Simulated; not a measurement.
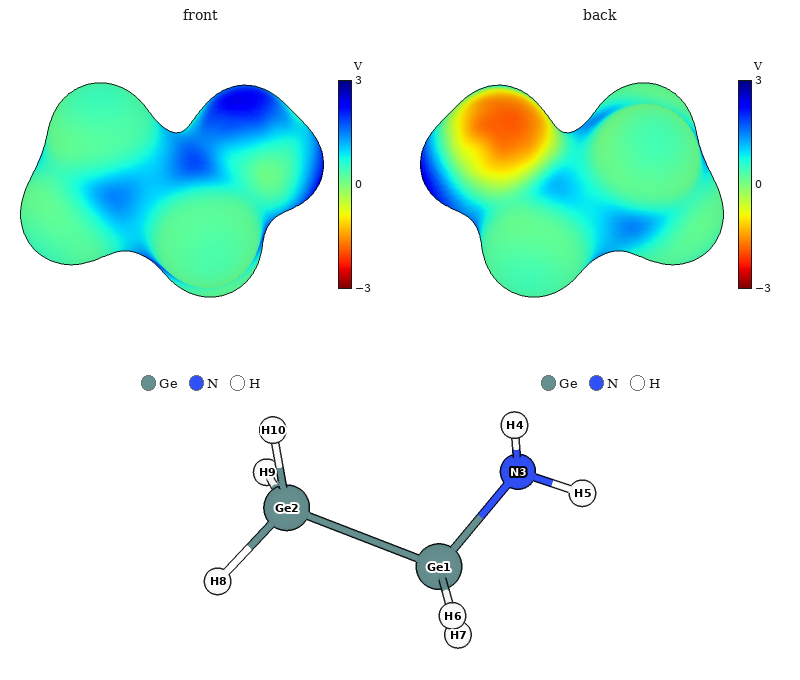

*Ge2H7N (SMILES [NH2][GeH2][GeH3]). The electrostatic potential painted on the density surface at 0.004 e/bohr³, seen from the front and from behind; the colour scale runs from red (negative) to blue (positive). The bare structure is drawn below in the same view.*

Geometry: B3LYP/6-31G*.

The calculation used isolated molecule in a Gaussian basis; Kohn-Sham density functional theory, functional PBE0.

```tsv
atom	x (Å)	y (Å)	z (Å)
Ge	0.8460	-0.6805	-1.4305
Ge	3.1146	-0.3095	-0.5844
N	-0.1396	-1.5143	-0.0753
H	-0.2663	-0.9061	0.7309
H	-1.0659	-1.7841	-0.4013
H	0.2349	0.6654	-1.9396
H	0.8459	-1.6744	-2.6191
H	3.9612	0.4731	-1.6184
H	3.8257	-1.6499	-0.2875
H	3.0831	0.5189	0.7243
```

Question: Where is the surface potential most negative and most positive?

Answer: The most negative region (about −1.8 V) lies over N3, the most positive (about +2.4 V) over H4 and H5. N3 is a likely acceptor of a hydrogen bond.

Timing: the run behind this (10 atoms in its input) took 17 s of wall time on one thread of Arm Neoverse V1. The command was `dft run input.yaml --threads 1 --pin off --max-ram 2610MiB --events-out events.jsonl --progress --plain --runs-dir runs`. The host was shared, so the time is rough. The program was a development build.
